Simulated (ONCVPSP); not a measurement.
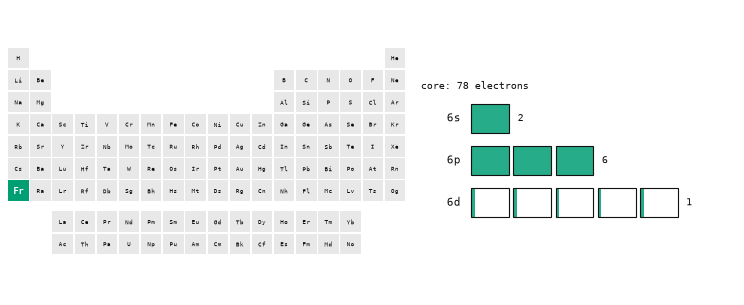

Fig. 1: Left, the place of francium in the periodic table; right, the valence shells of the reference configuration: a box for each of the 2l + 1 orbitals, shaded by the share of the shell that is filled, with the electron count at the right.

## Fr: pseudopotential generation

System: francium (Fr, Z = 87), core [Xe] 4f14 5d10, reference valence 6s2 6p6 6d1, valence charge 9.
Method: ONCV potential, PBEsol, fully relativistic, made with ONCVPSP 4.0.1.

Outcome:

- outcome: ended with an error
- hardware: 1 CPU thread, shared host

Diagnosis:

The generator stopped with the message “ERROR pspot: first pseudo wave function has node, program will stop”. In words: the optimised pseudo-wave of the first projector has a node, so the radial equation cannot be inverted for a potential. It was at work on the s channel when it stopped.

Input:
```
# ATOM AND REFERENCE CONFIGURATION
# atsym  z   nc   nv     iexc    psfile
  Fr 87.00   13    3  -116133      upf
#
#   n    l    f
    1    0    2.00
    2    0    2.00
    2    1    6.00
    3    0    2.00
    3    1    6.00
    3    2   10.00
    4    0    2.00
    4    1    6.00
    4    2   10.00
    4    3   14.00
    5    0    2.00
    5    1    6.00
    5    2   10.00
    6    0    2.00
    6    1    6.00
    6    2    1.00
#
# PSEUDOPOTENTIAL AND OPTIMIZATION
# lmax
    2
#
#   l,   rc,      ep,       ncon, nbas, qcut
    0    2.10    0.00    4    9    5.30
    1    3.30    0.00    4    8    4.10
    2    4.00    0.00    3    7    2.40
#
# LOCAL POTENTIAL
# lloc, lpopt,  rc(5),   dvloc0
    4    5    1.80    3.00
#
# VANDERBILT-KLEINMAN-BYLANDER PROJECTORs
# l, nproj, debl
    0    2    1.90
    1    2    1.90
    2    2    1.70
#
# MODEL CORE CHARGE
# icmod, fcfact, rcfact
    3    5.50    1.50
#
# LOG DERIVATIVE ANALYSIS
# epsh1, epsh2, depsh
   -3.00    5.00    0.02
#
# OUTPUT GRID
# rlmax, drl
    6.00    0.01
#
# TEST CONFIGURATIONS
# ncnf
    4
# nvcnf
#   n    l    f
    4
    6    0    2.00
    6    1    6.00
    6    2    0.00
    7    0    1.00
#
    3
    6    0    2.00
    6    1    6.00
    6    2    0.00
#
    4
    6    0    2.00
    6    1    6.00
    6    2    0.00
    7    0    0.50
#
    4
    6    0    2.00
    6    1    6.00
    6    2    0.00
    7    1    1.00
#
```

Launched with:
```bash
oncvpspr.x < Fr.dat > Fr.out
```

Output (extracts):
```
ONCVPSP  (Optimized Norm-Conservinng Vanderbilt PSeudopotential)
relativistic version 4.0.1

#   n    l    f        energy (Ha)
    1    0    2.00    -3.7182509D+03
    2    0    2.00    -6.7953121D+02
    2    1    6.00    -5.4704714D+02    -6.5394026D+02
    3    0    2.00    -1.6759158D+02
    3    1    6.00    -1.3175417D+02    -1.5600817D+02
    3    2   10.00    -1.0802556D+02    -1.1307874D+02
    4    0    2.00    -4.0539763D+01
    4    1    6.00    -2.9282934D+01    -3.5422210D+01
    4    2   10.00    -1.9895672D+01    -2.1037429D+01
    4    3   14.00    -8.8327538D+00    -9.1127596D+00
    5    0    2.00    -8.1374581D+00
    5    1    6.00    -4.9401181D+00    -6.2588529D+00
    5    2   10.00    -2.0543419D+00    -2.2371176D+00
    6    0    2.00    -1.0649649D+00
    6    1    6.00    -4.2916124D-01    -5.9769250D-01
    6    2    1.00    -2.1282727D-02    -2.4121981D-02

Reference configufation results
  iterations    30
  all-electron total energy (Ha)   -2.43224548D+04

Begin loop to  construct optimized pseudo wave functions
and semi-local pseudopoentials for all angular momenta

   Wellstate for l =  0  n =  8 kap= -1
     eigenvalue =   0.8350
     asymptotic potential =   1.3350
     half-point radius =  5.3050

Calculating optimized projector #   1

 for l=   0

    Fraction of norm inside rc  0.751231
    Optimizing pswf for qcut=   5.30 a_B^-1,  ecut=  14.04 Ha
    Residual kinetic energy error=  9.54D-06 Ha
 ERROR pspot:  first pseudo wave function has node,          program will stop
 ERROR pspot: try changing psp parameters for this l
```

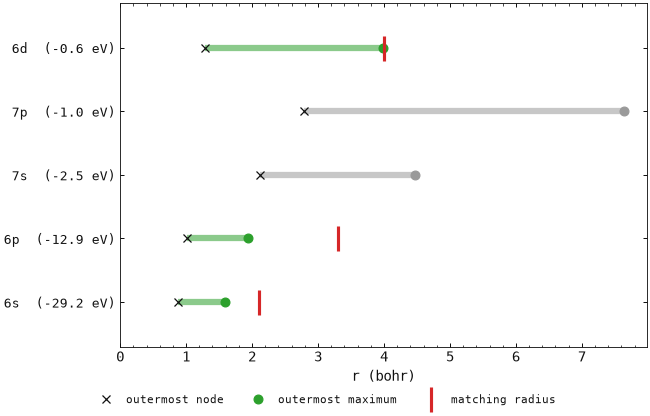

Fig. 2: Outer shells of the all-electron reference atom: each bar runs from the outermost node (or the nucleus) to the outermost maximum of u(r); the tick is the radius chosen for the pseudo-wave. Shells without a tick have no pseudo-wave of their own. Levels, nodes and maxima are from ld1.x, scalar-relativistic.

- Radii against the shells: 6s: 2.10 bohr, outside the maximum; 6p: 3.30 bohr, outside the maximum; 6d: 4.00 bohr, outside the maximum.

The ONCVPSP run behind this lasted 0.33 s of wall time on one thread (processor not recorded).
